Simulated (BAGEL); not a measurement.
# C2H7BO (SMILES [H]B([H])OCC): RI-MP2/def2-SVP (density fitting with qzvpp-jkfit)

What is the energy change on altering one bond length of C2H7BO at RI-MP2/def2-SVP (density fitting with qzvpp-jkfit)? 

The calculation is run with BAGEL 1.2.2.

1 further run of the same task is left out (it didn't finish).

## (1) Starting point

The species is C2H7BO (11 atoms), meant as a singlet with charge 0. SMILES: `[H]B([H])OCC`. Geometry: relaxed at GFN2-xTB. This is one conformer, not always the lowest.

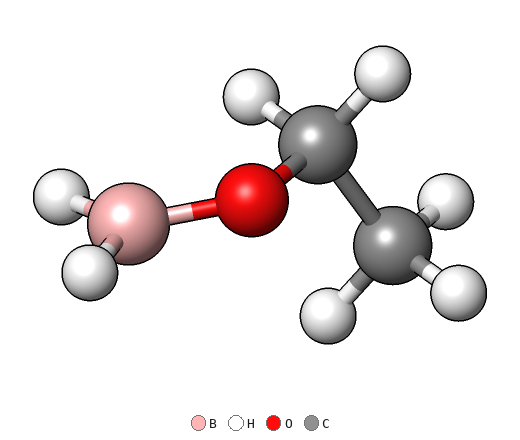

The structure, seen from a chosen angle (boron pink, hydrogen white, oxygen red, carbon grey).

## (2) The energy at RI-MP2/def2-SVP (density fitting with qzvpp-jkfit)

Input file input.json:

```json
{ "bagel" : [

{
  "title" : "molecule",
  "basis" : "svp",
  "df_basis" : "qzvpp-jkfit",
  "angstrom" : true,
  "geometry" : [
    { "atom" : "B", "xyz" : [       0.896900,       1.425140,      -0.951480 ] },
    { "atom" : "H", "xyz" : [       1.980190,       1.037980,      -0.673950 ] },
    { "atom" : "H", "xyz" : [       0.716970,       2.208590,      -1.803920 ] },
    { "atom" : "O", "xyz" : [      -0.186370,       1.015150,      -0.316460 ] },
    { "atom" : "C", "xyz" : [      -0.193750,       0.056680,       0.717520 ] },
    { "atom" : "C", "xyz" : [      -0.699100,      -1.283870,       0.195040 ] },
    { "atom" : "H", "xyz" : [       0.813470,      -0.061360,       1.137580 ] },
    { "atom" : "H", "xyz" : [      -0.863710,       0.431950,       1.499810 ] },
    { "atom" : "H", "xyz" : [      -0.732350,      -2.008520,       1.003870 ] },
    { "atom" : "H", "xyz" : [      -1.696180,      -1.170730,      -0.222880 ] },
    { "atom" : "H", "xyz" : [      -0.036080,      -1.651000,      -0.585120 ] }
  ]
},

{ "title" : "hf" },

{ "title" : "mp2", "ncore" : 4 }

]}
```

Run with:

```console
$ BAGEL_NUM_THREADS=1 BAGEL input.json > input.out
```

The program printed:

```text
* using 1 threads per process

  ===============================================================
  ===============================================================

  *** Geometry ***

  { "atom" : "B", "xyz" : [      1.694895,      2.693124,     -1.798037 ] },
  { "atom" : "H", "xyz" : [      3.742017,      1.961498,     -1.273581 ] },
  { "atom" : "H", "xyz" : [      1.354877,      4.173630,     -3.408915 ] },
  { "atom" : "O", "xyz" : [     -0.352188,      1.918355,     -0.598023 ] },
  { "atom" : "C", "xyz" : [     -0.366134,      0.107110,      1.355916 ] },
  { "atom" : "C", "xyz" : [     -1.321108,     -2.426163,      0.368572 ] },
  { "atom" : "H", "xyz" : [      1.537236,     -0.115954,      2.149715 ] },
  { "atom" : "H", "xyz" : [     -1.632175,      0.816267,      2.834230 ] },
  { "atom" : "H", "xyz" : [     -1.383941,     -3.795553,      1.897039 ] },
  { "atom" : "H", "xyz" : [     -3.205316,     -2.212359,     -0.421182 ] },
  { "atom" : "H", "xyz" : [     -0.068181,     -3.119938,     -1.105717 ] },

  Number of auxiliary basis functions:      428

  Since a DF basis is specified, we compute 2- and 3-index integrals:
    o Being stored without compression. Storage requirement is 0.028 GB

  Number of basis functions:       91
  Number of electrons      :       32

    * METHOD: MOLECULE                             0.16

  *** RHF ***

  === Nuclear Repulsion ===
   119.0190877710

      * DIIS with orbital gradients will be used.

  === RHF iteration (svp) ===
      0       -179.08736050          0.01592524           0.04
      1       -179.20919893          0.00945121           0.04
      2       -179.25105551          0.00179333           0.04
      3       -179.25313039          0.00049294           0.04
      4       -179.25325845          0.00007635           0.03
      5       -179.25326278          0.00001754           0.04
      6       -179.25326306          0.00000567           0.04
      7       -179.25326309          0.00000145           0.04
      8       -179.25326310          0.00000047           0.03
      9       -179.25326310          0.00000019           0.04
     10       -179.25326310          0.00000008           0.04
     11       -179.25326310          0.00000002           0.04
     12       -179.25326310          0.00000001           0.04
    * SCF iteration converged.

    * Permanent dipole moment:
           (   -0.034673,     0.531067,    -0.494515) a.u.

    * METHOD: HF                                   0.58

  *** RHF ***

  === Nuclear Repulsion ===
   119.0190877710

      * DIIS with orbital gradients will be used.

  === RHF iteration (svp) ===
      0       -179.25326310          0.00000000           0.03
    * SCF iteration converged.

    * Permanent dipole moment:
           (   -0.034673,     0.531067,    -0.494515) a.u.

  === DF-MP2 calculation ===

    * freezing 4 orbitals
    * 3-index integral transformation done
    * assembly done

      MP2 correlation energy:   -0.5577058605      0.03

      MP2 total energy:       -179.8109689564

    * METHOD: MP2                                  0.12

  ===============================================================
```

It took 1.1 s on 1 thread of AMD EPYC 9R45 (Zen 5), shared host; peak memory 0.11 GiB.

## (3) The distorted shape, same level

Input file mp2.json:

```json
{ "bagel" : [

{
  "title" : "molecule",
  "basis" : "svp",
  "df_basis" : "qzvpp-jkfit",
  "angstrom" : true,
  "geometry" : [
    { "atom" : "B", "xyz" : [       0.745834,       1.442844,      -1.014482 ] },
    { "atom" : "H", "xyz" : [       1.829124,       1.055684,      -0.736952 ] },
    { "atom" : "H", "xyz" : [       0.565904,       2.226294,      -1.866922 ] },
    { "atom" : "O", "xyz" : [      -0.337436,       1.032854,      -0.379462 ] },
    { "atom" : "C", "xyz" : [      -0.344816,       0.074384,       0.654518 ] },
    { "atom" : "C", "xyz" : [      -0.850166,      -1.266166,       0.132038 ] },
    { "atom" : "H", "xyz" : [       0.813470,      -0.061360,       1.137580 ] },
    { "atom" : "H", "xyz" : [      -1.014776,       0.449654,       1.436808 ] },
    { "atom" : "H", "xyz" : [      -0.883416,      -1.990816,       0.940868 ] },
    { "atom" : "H", "xyz" : [      -1.847246,      -1.153026,      -0.285882 ] },
    { "atom" : "H", "xyz" : [      -0.187146,      -1.633296,      -0.648122 ] }
  ]
},

{
  "title" : "hf"
},

{
  "title" : "mp2",
  "ncore" : 4
}

]}
```

Run with:

```console
$ BAGEL_NUM_THREADS=1 BAGEL mp2.json > mp2.out
```

The program printed:

```text
* using 1 threads per process

  ===============================================================
  ===============================================================

  *** Geometry ***

  { "atom" : "B", "xyz" : [      1.409422,      2.726580,     -1.917093 ] },
  { "atom" : "H", "xyz" : [      3.456543,      1.994954,     -1.392637 ] },
  { "atom" : "H", "xyz" : [      1.069404,      4.207086,     -3.527971 ] },
  { "atom" : "O", "xyz" : [     -0.637662,      1.951811,     -0.717079 ] },
  { "atom" : "C", "xyz" : [     -0.651608,      0.140565,      1.236860 ] },
  { "atom" : "C", "xyz" : [     -1.606581,     -2.392707,      0.249516 ] },
  { "atom" : "H", "xyz" : [      1.537236,     -0.115954,      2.149715 ] },
  { "atom" : "H", "xyz" : [     -1.917649,      0.849723,      2.715174 ] },
  { "atom" : "H", "xyz" : [     -1.669414,     -3.762097,      1.777983 ] },
  { "atom" : "H", "xyz" : [     -3.490789,     -2.178903,     -0.540239 ] },
  { "atom" : "H", "xyz" : [     -0.353655,     -3.086482,     -1.224773 ] },

  Number of auxiliary basis functions:      428

  Since a DF basis is specified, we compute 2- and 3-index integrals:
    o Being stored without compression. Storage requirement is 0.028 GB

  Number of basis functions:       91
  Number of electrons      :       32

    * METHOD: MOLECULE                             0.16

  *** RHF ***

  === Nuclear Repulsion ===
   118.3718089946

      * DIIS with orbital gradients will be used.

  === RHF iteration (svp) ===
      0       -179.07051583          0.01597160           0.04
      1       -179.19314862          0.00959514           0.03
      2       -179.23690599          0.00179960           0.03
      3       -179.23905844          0.00049992           0.03
      4       -179.23919714          0.00008217           0.03
      5       -179.23920262          0.00002079           0.03
      6       -179.23920305          0.00000739           0.03
      7       -179.23920311          0.00000201           0.03
      8       -179.23920311          0.00000062           0.03
      9       -179.23920311          0.00000025           0.03
     10       -179.23920311          0.00000012           0.03
     11       -179.23920311          0.00000003           0.03
     12       -179.23920311          0.00000001           0.03
    * SCF iteration converged.

    * Permanent dipole moment:
           (    0.017668,     0.523621,    -0.449640) a.u.

    * METHOD: HF                                   0.55

  *** RHF ***

  === Nuclear Repulsion ===
   118.3718089946

      * DIIS with orbital gradients will be used.

  === RHF iteration (svp) ===
      0       -179.23920311          0.00000000           0.03
    * SCF iteration converged.

    * Permanent dipole moment:
           (    0.017668,     0.523620,    -0.449639) a.u.

  === DF-MP2 calculation ===

    * freezing 4 orbitals
    * 3-index integral transformation done
    * assembly done

      MP2 correlation energy:   -0.5600280875      0.03

      MP2 total energy:       -179.7992311991

    * METHOD: MP2                                  0.11

  ===============================================================
```

It took 1 s on 1 thread of AMD EPYC 9R45 (Zen 5), shared host; peak memory 0.11 GiB.

## (4) Summary of results

Level: RI-MP2/def2-SVP (density fitting with qzvpp-jkfit), 4 core orbitals frozen.

| quantity | value |
| --- | --- |
| first shape: total energy | -179.81097 Eh |
| first shape: correlation energy (4 core orbitals frozen) | -557.7 mEh |
| distorted shape: total energy | -179.79923 Eh |
| distorted shape: correlation energy (4 core orbitals frozen) | -560.0 mEh |
| energy change with the C5–H7 bond stretched from 1.098 to 1.262 Å | 0.319 eV |

**Reading.** With the C5–H7 bond stretched from 1.098 to 1.262 Å the energy rises by 0.32 eV (7.4 kcal/mol). The first shape isn't relaxed at this level, so the change isn't measured from a minimum.
